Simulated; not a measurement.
## Run report: Mg12ClO12, molecular dynamics (part 4 of 5)

Continued. System: Mg12ClO12 (slab, 25 atoms in the cell). Method: DFT PBE-D3(BJ), scalar-relativistic, plane waves, PAW, PAW set soft_1, spin-polarised; cutoff 420 eV, 2×2×1 k-mesh, Fermi–Dirac smearing of 0.02 eV, collinear spins. The structure derives from an entry of the Crystallography Open Database. The input holds or restrains some coordinates. It belongs to a series of runs on one base structure; here: dynamics from the start.

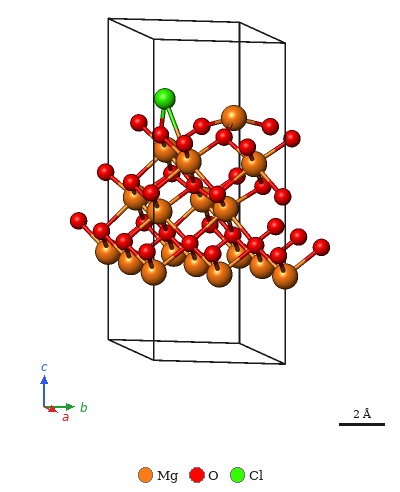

Figure 1. The geometry at step 75 of the log (ball-and-stick view of the cell of the calculation, with the vacuum cut short, seen slightly off an axis; bonded neighbours outside the cell are drawn too).

## Trajectory as extended XYZ, continued
```
25
Lattice="6.0080 0.0000 0.0000 3.0040 5.2031 0.0000 0.0000 0.0000 19.1319" Properties=species:S:1:pos:R:3:forces:R:3 step=55 time_fs=55.0 energy=-30996.28273 temperature=264.0
Mg    0.0000    0.0000    1.0000    0.0807  -0.0884   1.5735
O     4.5060    4.3359    2.2264   -0.1390   0.0049  -1.3637
Mg    1.5020    2.6015    1.0000   -0.0428   0.0449   1.6286
O     3.0040    1.7344    2.2264   -0.1871  -0.0638  -1.8327
Mg    3.0040    0.0000    1.0000   -0.0898  -0.1512   1.6408
O     7.5100    4.3359    2.2264    0.0954  -0.0321  -1.7730
Mg    4.5060    2.6015    1.0000    0.0393   0.1726   1.5704
O     6.0080    1.7344    2.2264    0.0871  -0.1018  -1.6931
Mg    5.9758    3.3813    3.6848   -0.6750   0.8253  -0.5569
O     7.4752    2.6222    4.6290    0.4289  -0.9973   0.0587
Mg    4.4878    0.8927    3.5419   -0.1491  -1.3784  -0.8035
O     5.9031    0.0986    4.6697    0.4892  -0.9993  -0.5764
Mg    3.0127    3.4323    3.6472    0.0279   0.7698  -0.0471
O     4.4442    2.4489    4.5239    0.1186   1.2268   1.2701
Mg    1.4785    0.8008    3.5938    0.1392  -0.1621   0.3178
O     6.0617    5.1796    4.5978   -0.4908   0.3364   0.0957
Mg    2.8848    1.6771    5.9832    0.8415   0.5778  -0.1603
O     4.5002    0.8295    6.9868   -0.3723   0.2030   0.3180
Mg    4.4658    4.3450    7.5956   -0.3438   0.3024  -0.3277
O     5.9755    3.4091    6.9247    0.1899  -0.2121  -0.1059
Mg    6.0118    1.6124    5.9776    0.2795   0.8074   0.2989
O     1.5361    1.0377    7.1805   -0.6138  -0.6209  -0.1061
Mg    7.4282    4.3019    5.8759   -0.0181   0.0297   0.4895
O     2.8560    3.4854    6.9340    0.5110  -0.3246   0.1939
Cl    4.6385    1.0041    8.6531   -0.2064  -0.1690  -0.1095
25
Lattice="6.0080 0.0000 0.0000 3.0040 5.2031 0.0000 0.0000 0.0000 19.1319" Properties=species:S:1:pos:R:3:forces:R:3 step=59 time_fs=59.0 energy=-30996.31290 temperature=279.3
Mg    0.0000    0.0000    1.0000    0.0896  -0.0977   1.6044
O     4.5060    4.3359    2.2264   -0.1251   0.0130  -1.4663
Mg    1.5020    2.6015    1.0000   -0.0531   0.0508   1.6552
O     3.0040    1.7344    2.2264   -0.1798  -0.0731  -1.9169
Mg    3.0040    0.0000    1.0000   -0.0998  -0.1632   1.6897
O     7.5100    4.3359    2.2264    0.0720  -0.0211  -1.6975
Mg    4.5060    2.6015    1.0000    0.0492   0.1879   1.6130
O     6.0080    1.7344    2.2264    0.0827  -0.1084  -1.6345
Mg    5.9807    3.3912    3.6949   -0.7614   0.7642  -0.6145
O     7.4867    2.6045    4.6342    0.0261  -0.6922   0.0928
Mg    4.4948    0.8904    3.5376   -0.1887  -1.3988  -0.6458
O     5.9359    0.0548    4.6698   -0.1429  -0.4930  -0.5054
Mg    3.0096    3.4291    3.6533   -0.0020   0.7954  -0.2092
O     4.4242    2.4574    4.5124    0.5762   0.8729   1.3810
Mg    1.4693    0.8034    3.6090    0.1994  -0.1968   0.1034
O     6.0220    5.1975    4.5983    0.1732   0.1025   0.1663
Mg    2.8873    1.6753    5.9961    0.8264   0.6120  -0.2951
O     4.5101    0.8376    6.9844   -0.4422   0.0979   0.3777
Mg    4.4776    4.3605    7.5874   -0.8309   0.1192  -0.1036
O     5.9451    3.4185    6.9471    0.8189  -0.5084  -0.4953
Mg    6.0005    1.6174    5.9705    0.4968   0.7719   0.3620
O     1.5443    1.0071    7.1626   -0.7805  -0.1642  -0.1052
Mg    7.4233    4.3035    5.8774   -0.0770  -0.0699   0.6300
O     2.8565    3.4772    6.9402    0.4673  -0.2147   0.2012
Cl    4.6418    1.0108    8.6546   -0.1944  -0.1864  -0.1872
25
Lattice="6.0080 0.0000 0.0000 3.0040 5.2031 0.0000 0.0000 0.0000 19.1319" Properties=species:S:1:pos:R:3:forces:R:3 step=63 time_fs=63.0 energy=-30996.28542 temperature=268.6
Mg    0.0000    0.0000    1.0000    0.1041  -0.1046   1.6165
O     4.5060    4.3359    2.2264   -0.1041   0.0133  -1.5530
Mg    1.5020    2.6015    1.0000   -0.0578   0.0505   1.6773
O     3.0040    1.7344    2.2264   -0.1522  -0.0774  -1.9752
Mg    3.0040    0.0000    1.0000   -0.1146  -0.1673   1.7109
O     7.5100    4.3359    2.2264    0.0427  -0.0152  -1.6177
Mg    4.5060    2.6015    1.0000    0.0527   0.1983   1.6437
O     6.0080    1.7344    2.2264    0.0617  -0.1144  -1.5805
Mg    5.9809    3.4060    3.7012   -0.7562   0.6309  -0.6001
O     7.4984    2.5802    4.6403   -0.3840  -0.2802   0.0843
Mg    4.5005    0.8795    3.5292   -0.2472  -1.0905  -0.3551
O     5.9675    0.0061    4.6651   -0.7432   0.0609  -0.3417
Mg    3.0065    3.4309    3.6580   -0.0381   0.6848  -0.3481
O     4.4096    2.4741    4.5139    0.9731   0.2639   1.2799
Mg    1.4612    0.8048    3.6250    0.2117  -0.1851  -0.1288
O     5.9839    5.2163    4.6005    0.8494  -0.1579   0.2405
Mg    2.8951    1.6774    6.0071    0.7086   0.5958  -0.3757
O     4.5157    0.8466    6.9855   -0.4621  -0.0211   0.3295
Mg    4.4843    4.3767    7.5784   -1.1752  -0.2239   0.1260
O     5.9223    3.4232    6.9649    1.2931  -0.7256  -0.7560
Mg    5.9922    1.6274    5.9656    0.6428   0.6658   0.3644
O     1.5452    0.9750    7.1435   -0.8163   0.4525  -0.1830
Mg    7.4180    4.3048    5.8828   -0.0621  -0.1644   0.7282
O     2.8615    3.4669    6.9483    0.3516  -0.0944   0.1884
Cl    4.6443    1.0166    8.6553   -0.1782  -0.1945  -0.1747
25
Lattice="6.0080 0.0000 0.0000 3.0040 5.2031 0.0000 0.0000 0.0000 19.1319" Properties=species:S:1:pos:R:3:forces:R:3 step=67 time_fs=67.0 energy=-30996.22425 temperature=242.6
Mg    0.0000    0.0000    1.0000    0.1230  -0.1087   1.6080
O     4.5060    4.3359    2.2264   -0.0789   0.0073  -1.6035
Mg    1.5020    2.6015    1.0000   -0.0561   0.0433   1.6923
O     3.0040    1.7344    2.2264   -0.1104  -0.0765  -1.9947
Mg    3.0040    0.0000    1.0000   -0.1332  -0.1622   1.7038
O     7.5100    4.3359    2.2264    0.0106  -0.0175  -1.5466
Mg    4.5060    2.6015    1.0000    0.0492   0.2025   1.6602
O     6.0080    1.7344    2.2264    0.0288  -0.1219  -1.5398
Mg    5.9763    3.4249    3.7036   -0.6882   0.4426  -0.5361
O     7.5066    2.5531    4.6473   -0.6923   0.1706   0.0403
Mg    4.5047    0.8616    3.5185   -0.3033  -0.6302  -0.0270
O     5.9921   -0.0422    4.6572   -1.2129   0.6085  -0.1308
Mg    3.0032    3.4369    3.6607   -0.0408   0.3882  -0.4385
O     4.4043    2.4934    4.5278    1.1959  -0.3390   1.0366
Mg    1.4545    0.8051    3.6402    0.1785  -0.1471  -0.3400
O     5.9538    5.2338    4.6049    1.4239  -0.3971   0.3002
Mg    2.9074    1.6832    6.0158    0.5133   0.5301  -0.4187
O     4.5169    0.8555    6.9898   -0.4267  -0.1339   0.1938
Mg    4.4836    4.3914    7.5702   -1.2360  -0.7322   0.2864
O     5.9117    3.4210    6.9756    1.4476  -0.7426  -0.8159
Mg    5.9880    1.6416    5.9630    0.6932   0.5167   0.3238
O     1.5382    0.9472    7.1225   -0.7340   1.1094  -0.3046
Mg    7.4123    4.3050    5.8929    0.0178  -0.2395   0.7637
O     2.8699    3.4556    6.9583    0.1907   0.0228   0.1662
Cl    4.6460    1.0216    8.6553   -0.1597  -0.1935  -0.0790
25
Lattice="6.0080 0.0000 0.0000 3.0040 5.2031 0.0000 0.0000 0.0000 19.1319" Properties=species:S:1:pos:R:3:forces:R:3 step=71 time_fs=71.0 energy=-30996.19011 temperature=228.8
Mg    0.0000    0.0000    1.0000    0.1428  -0.1094   1.5819
O     4.5060    4.3359    2.2264   -0.0538  -0.0025  -1.6055
Mg    1.5020    2.6015    1.0000   -0.0499   0.0311   1.6991
O     3.0040    1.7344    2.2264   -0.0626  -0.0715  -1.9734
Mg    3.0040    0.0000    1.0000   -0.1522  -0.1492   1.6729
O     7.5100    4.3359    2.2264   -0.0205  -0.0306  -1.4988
Mg    4.5060    2.6015    1.0000    0.0410   0.2000   1.6627
O     6.0080    1.7344    2.2264   -0.0101  -0.1317  -1.5188
Mg    5.9673    3.4466    3.7027   -0.5754   0.2184  -0.4378
O     7.5082    2.5276    4.6546   -0.8285   0.5868  -0.0352
Mg    4.5070    0.8397    3.5076   -0.3282  -0.1743   0.2724
O     6.0053   -0.0847    4.6479   -1.4785   1.1086   0.0797
Mg    2.9996    3.4453    3.6605    0.0111  -0.0770  -0.4625
O     4.4104    2.5096    4.5516    1.1768  -0.7408   0.7134
Mg    1.4489    0.8044    3.6533    0.1329  -0.1152  -0.4721
O     5.9372    5.2475    4.6123    1.7769  -0.5579   0.3128
Mg    2.9230    1.6924    6.0218    0.2886   0.4329  -0.4553
O     4.5141    0.8631    6.9959   -0.3431  -0.2252   0.0209
Mg    4.4752    4.4016    7.5637   -0.9886  -1.2133   0.3237
O     5.9148    3.4117    6.9787    1.2500  -0.5179  -0.6642
Mg    5.9882    1.6590    5.9624    0.6351   0.3356   0.2365
O     1.5242    0.9298    7.0985   -0.5724   1.5493  -0.3795
Mg    7.4067    4.3037    5.9078    0.1434  -0.2798   0.7186
O     2.8801    3.4445    6.9700    0.0061   0.1196   0.1409
Cl    4.6470    1.0258    8.6550   -0.1407  -0.1862   0.0675
25
Lattice="6.0080 0.0000 0.0000 3.0040 5.2031 0.0000 0.0000 0.0000 19.1319" Properties=species:S:1:pos:R:3:forces:R:3 step=75 time_fs=75.0 energy=-30996.22875 temperature=248.1
Mg    0.0000    0.0000    1.0000    0.1586  -0.1076   1.5448
O     4.5060    4.3359    2.2264   -0.0327  -0.0133  -1.5553
Mg    1.5020    2.6015    1.0000   -0.0412   0.0175   1.6991
O     3.0040    1.7344    2.2264   -0.0174  -0.0636  -1.9165
Mg    3.0040    0.0000    1.0000   -0.1676  -0.1304   1.6252
O     7.5100    4.3359    2.2264   -0.0473  -0.0548  -1.4843
Mg    4.5060    2.6015    1.0000    0.0297   0.1904   1.6522
O     6.0080    1.7344    2.2264   -0.0500  -0.1426  -1.5206
Mg    5.9546    3.4697    3.6990   -0.4233  -0.0235  -0.3144
O     7.5020    2.5075    4.6616   -0.7743   0.9007  -0.1424
Mg    4.5073    0.8165    3.4984   -0.3077   0.2063   0.5195
O     6.0043   -0.1168    4.6393   -1.5070   1.4937   0.2427
Mg    2.9961    3.4532    3.6575    0.0946  -0.5921  -0.4140
O     4.4277    2.5190    4.5824    0.9348  -0.8891   0.3541
Mg    1.4441    0.8029    3.6636    0.1181  -0.1091  -0.4796
O     5.9374    5.2559    4.6226    1.8207  -0.5961   0.2514
Mg    2.9405    1.7044    6.0250    0.0784   0.3238  -0.5027
O     4.5079    0.8686    7.0023   -0.2274  -0.2852  -0.1229
Mg    4.4606    4.4043    7.5591   -0.5375  -1.3717   0.2269
O     5.9298    3.3976    6.9754    0.8123  -0.1269  -0.3486
Mg    5.9923    1.6787    5.9633    0.4644   0.1232   0.0849
O     1.5047    0.9270    7.0709   -0.3599   1.5204  -0.3095
Mg    7.4020    4.3006    5.9273    0.2972  -0.2700   0.5830
O     2.8904    3.4345    6.9830   -0.1921   0.1763   0.1119
Cl    4.6474    1.0291    8.6550   -0.1237  -0.1764   0.2151
25
Lattice="6.0080 0.0000 0.0000 3.0040 5.2031 0.0000 0.0000 0.0000 19.1319" Properties=species:S:1:pos:R:3:forces:R:3 step=80 time_fs=80.0 energy=-30996.34582 temperature=304.0
Mg    0.0000    0.0000    1.0000    0.1674  -0.1039   1.4946
O     4.5060    4.3359    2.2264   -0.0165  -0.0245  -1.4278
Mg    1.5020    2.6015    1.0000   -0.0276   0.0026   1.6937
O     3.0040    1.7344    2.2264    0.0268  -0.0512  -1.8089
Mg    3.0040    0.0000    1.0000   -0.1770  -0.1012   1.5549
O     7.5100    4.3359    2.2264   -0.0718  -0.0957  -1.5157
Mg    4.5060    2.6015    1.0000    0.0126   0.1691   1.6243
O     6.0080    1.7344    2.2264   -0.0946  -0.1538  -1.5528
Mg    5.9350    3.4984    3.6916   -0.1834  -0.3245  -0.1376
O     7.4840    2.4946    4.6682   -0.4783   1.0808  -0.3181
Mg    4.5049    0.7894    3.4916   -0.2240   0.5616   0.7358
O     5.9831   -0.1368    4.6318   -1.2223   1.6588   0.3087
Mg    2.9926    3.4577    3.6501    0.1706  -1.0339  -0.2417
O     4.4615    2.5189    4.6255    0.4400  -0.7801  -0.0921
Mg    1.4392    0.8001    3.6723    0.1584  -0.1167  -0.3197
O     5.9619    5.2586    4.6388    1.4280  -0.4717   0.0836
Mg    2.9630    1.7222    6.0244   -0.1302   0.1817  -0.5581
O     4.4972    0.8716    7.0086   -0.0656  -0.3069  -0.1790
Mg    4.4378    4.3958    7.5553    0.1063  -0.9887  -0.0111
O     5.9590    3.3787    6.9672    0.1506   0.4048   0.1704
Mg    6.0013    1.7044    5.9649    0.0987  -0.1694  -0.2037
O     1.4756    0.9431    7.0325   -0.0190   0.8339   0.0132
Mg    7.3990    4.2944    5.9568    0.5094  -0.1732   0.2968
O     2.9005    3.4242    7.0009   -0.4483   0.1683   0.0625
Cl    4.6471    1.0323    8.6563   -0.1102  -0.1664   0.3279
25
Lattice="6.0080 0.0000 0.0000 3.0040 5.2031 0.0000 0.0000 0.0000 19.1319" Properties=species:S:1:pos:R:3:forces:R:3 step=84 time_fs=84.0 energy=-30996.40655 temperature=334.3
Mg    0.0000    0.0000    1.0000    0.1640  -0.0997   1.4614
O     4.5060    4.3359    2.2264   -0.0128  -0.0301  -1.2905
Mg    1.5020    2.6015    1.0000   -0.0174  -0.0064   1.6894
O     3.0040    1.7344    2.2264    0.0491  -0.0421  -1.7067
Mg    3.0040    0.0000    1.0000   -0.1748  -0.0757   1.5015
O     7.5100    4.3359    2.2264   -0.0847  -0.1287  -1.5734
Mg    4.5060    2.6015    1.0000   -0.0008   0.1460   1.5940
O     6.0080    1.7344    2.2264   -0.1218  -0.1571  -1.5964
Mg    5.9179    3.5193    3.6846    0.0362  -0.5427   0.0080
O     7.4642    2.4958    4.6702   -0.1254   1.0436  -0.4711
Mg    4.5014    0.7715    3.4912   -0.1269   0.7667   0.8050
O     5.9526   -0.1351    4.6291   -0.7731   1.4606   0.2363
Mg    2.9909    3.4542    3.6424    0.1658  -1.0771  -0.0198
O     4.4938    2.5104    4.6595   -0.0138  -0.5337  -0.4204
Mg    1.4364    0.7971    3.6770    0.1977  -0.0971  -0.1212
O     5.9973    5.2556    4.6528    0.8397  -0.2907  -0.0717
Mg    2.9803    1.7379    6.0200   -0.2497   0.0579  -0.5618
O     4.4878    0.8707    7.0119    0.0573  -0.2768  -0.1070
Mg    4.4200    4.3817    7.5522    0.5669  -0.4472  -0.1923
O     5.9846    3.3674    6.9620   -0.3446   0.7306   0.5875
Mg    6.0095    1.7239    5.9649   -0.2826  -0.3780  -0.4708
O     1.4517    0.9656    7.0016    0.3229   0.0719   0.3662
Mg    7.4000    4.2882    5.9827    0.6713  -0.0339   0.0093
O     2.9039    3.4178    7.0160   -0.6345   0.1016   0.0122
Cl    4.6464    1.0340    8.6589   -0.1080  -0.1619   0.3322
25
Lattice="6.0080 0.0000 0.0000 3.0040 5.2031 0.0000 0.0000 0.0000 19.1319" Properties=species:S:1:pos:R:3:forces:R:3 step=88 time_fs=88.0 energy=-30996.38274 temperature=326.4
Mg    0.0000    0.0000    1.0000    0.1527  -0.0923   1.4430
O     4.5060    4.3359    2.2264   -0.0168  -0.0326  -1.1411
Mg    1.5020    2.6015    1.0000   -0.0127  -0.0130   1.6890
O     3.0040    1.7344    2.2264    0.0602  -0.0370  -1.6022
Mg    3.0040    0.0000    1.0000   -0.1646  -0.0523   1.4588
O     7.5100    4.3359    2.2264   -0.0937  -0.1530  -1.6474
Mg    4.5060    2.6015    1.0000   -0.0087   0.1197   1.5614
O     6.0080    1.7344    2.2264   -0.1391  -0.1541  -1.6485
Mg    5.9009    3.5368    3.6777    0.2622  -0.7203   0.1398
O     7.4431    2.5070    4.6677    0.2545   0.8702  -0.5917
Mg    4.4970    0.7584    3.4959   -0.0235   0.9239   0.7431
O     5.9147   -0.1195    4.6285   -0.1669   1.0191   0.1136
Mg    2.9902    3.4439    3.6345    0.0968  -0.8616   0.2252
O     4.5262    2.4967    4.6895   -0.4646  -0.2071  -0.7133
Mg    1.4348    0.7934    3.6809    0.2000  -0.0390   0.0663
O     6.0409    5.2498    4.6662    0.1171  -0.1047  -0.1918
Mg    2.9961    1.7541    6.0121   -0.3309  -0.0798  -0.4991
O     4.4789    0.8672    7.0141    0.1589  -0.2040   0.0328
Mg    4.4056    4.3647    7.5480    0.9023   0.0548  -0.3029
O     6.0071    3.3630    6.9624   -0.7340   0.8823   0.9006
Mg    6.0158    1.7412    5.9620   -0.6558  -0.5057  -0.6733
O     1.4310    0.9889    6.9740    0.6820  -0.5977   0.6774
Mg    7.4053    4.2817    6.0088    0.7852   0.1324  -0.2799
O     2.9012    3.4124    7.0312   -0.7487   0.0110  -0.0329
Cl    4.6452    1.0350    8.6629   -0.1119  -0.1594   0.2730
25
Lattice="6.0080 0.0000 0.0000 3.0040 5.2031 0.0000 0.0000 0.0000 19.1319" Properties=species:S:1:pos:R:3:forces:R:3 step=92 time_fs=92.0 energy=-30996.28880 temperature=286.5
Mg    0.0000    0.0000    1.0000    0.1370  -0.0808   1.4453
O     4.5060    4.3359    2.2264   -0.0273  -0.0331  -0.9987
Mg    1.5020    2.6015    1.0000   -0.0167  -0.0175   1.6949
O     3.0040    1.7344    2.2264    0.0632  -0.0375  -1.5067
Mg    3.0040    0.0000    1.0000   -0.1491  -0.0346   1.4320
O     7.5100    4.3359    2.2264   -0.0993  -0.1609  -1.7243
Mg    4.5060    2.6015    1.0000   -0.0076   0.0939   1.5327
O     6.0080    1.7344    2.2264   -0.1474  -0.1463  -1.7028
Mg    5.8855    3.5499    3.6716    0.4733  -0.8381   0.2387
O     7.4244    2.5266    4.6595    0.5873   0.6006  -0.6267
Mg    4.4925    0.7510    3.5053    0.0621   1.0480   0.5271
O     5.8750   -0.0940    4.6291    0.5352   0.4642   0.0346
Mg    2.9902    3.4282    3.6280   -0.0100  -0.5014   0.4174
O     4.5542    2.4809    4.7129   -0.8809   0.1501  -0.9646
Mg    1.4345    0.7895    3.6852    0.1561   0.0438   0.1939
O     6.0858    5.2429    4.6779   -0.6366   0.0376  -0.2460
Mg    3.0099    1.7698    6.0009   -0.3790  -0.2287  -0.3611
O     4.4715    0.8617    7.0167    0.2300  -0.0944   0.1780
Mg    4.3968    4.3479    7.5418    1.0487   0.3992  -0.3374
O     6.0227    3.3670    6.9714   -0.9552   0.8298   1.0158
Mg    6.0181    1.7553    5.9548   -0.8875  -0.5282  -0.6992
O     1.4166    1.0068    6.9527    0.9502  -1.0308   0.8421
Mg    7.4156    4.2761    6.0333    0.7927   0.2840  -0.5222
O     2.8915    3.4070    7.0462   -0.7217  -0.0626  -0.0493
Cl    4.6434    1.0354    8.6682   -0.1174  -0.1563   0.1865
25
Lattice="6.0080 0.0000 0.0000 3.0040 5.2031 0.0000 0.0000 0.0000 19.1319" Properties=species:S:1:pos:R:3:forces:R:3 step=96 time_fs=96.0 energy=-30996.18175 temperature=240.3
Mg    0.0000    0.0000    1.0000    0.1210  -0.0671   1.4695
O     4.5060    4.3359    2.2264   -0.0405  -0.0333  -0.8823
Mg    1.5020    2.6015    1.0000   -0.0268  -0.0214   1.7085
O     3.0040    1.7344    2.2264    0.0622  -0.0436  -1.4313
Mg    3.0040    0.0000    1.0000   -0.1324  -0.0226   1.4242
O     7.5100    4.3359    2.2264   -0.1014  -0.1486  -1.7930
Mg    4.5060    2.6015    1.0000    0.0001   0.0720   1.5143
O     6.0080    1.7344    2.2264   -0.1502  -0.1363  -1.7539
Mg    5.8731    3.5577    3.6669    0.6462  -0.8801   0.2870
O     7.4111    2.5520    4.6453    0.8088   0.2750  -0.5359
Mg    4.4883    0.7503    3.5180    0.1079   1.1316   0.1823
O     5.8403   -0.0639    4.6302    1.2283  -0.0723   0.0534
Mg    2.9901    3.4093    3.6241   -0.1094  -0.1067   0.5028
O     4.5739    2.4665    4.7270   -1.2277   0.4882  -1.1566
Mg    1.4351    0.7858    3.6907    0.0873   0.1228   0.2427
O     6.1248    5.2363    4.6873   -1.3118   0.1184  -0.2339
Mg    3.0214    1.7841    5.9875   -0.4042  -0.3782  -0.1581
O     4.4662    0.8553    7.0210    0.2691   0.0387   0.2685
Mg    4.3945    4.3335    7.5335    0.9633   0.5701  -0.3101
O     6.0293    3.3789    6.9900   -0.9512   0.6055   0.8882
Mg    6.0149    1.7662    5.9433   -0.8682  -0.4750  -0.4891
O     1.4113    1.0149    6.9393    1.0197  -1.1771   0.8006
Mg    7.4309    4.2722    6.0546    0.6401   0.3867  -0.6866
O     2.8748    3.4010    7.0609   -0.5115  -0.0972  -0.0219
Cl    4.6412    1.0350    8.6742   -0.1189  -0.1495   0.1107
```

The PBE-D3(BJ) dynamics run behind this (25 atoms in its input) took 29 min of wall time on 4 threads of Arm Neoverse V1, with a peak memory of 1.6 GiB. Launch command: `dft run input.yaml --threads 4 --pin off --max-ram 10240MiB --backend cpu --events-out ev --progress --plain --runs-dir out`. The host was shared, so the time is rough. The program was a development build.
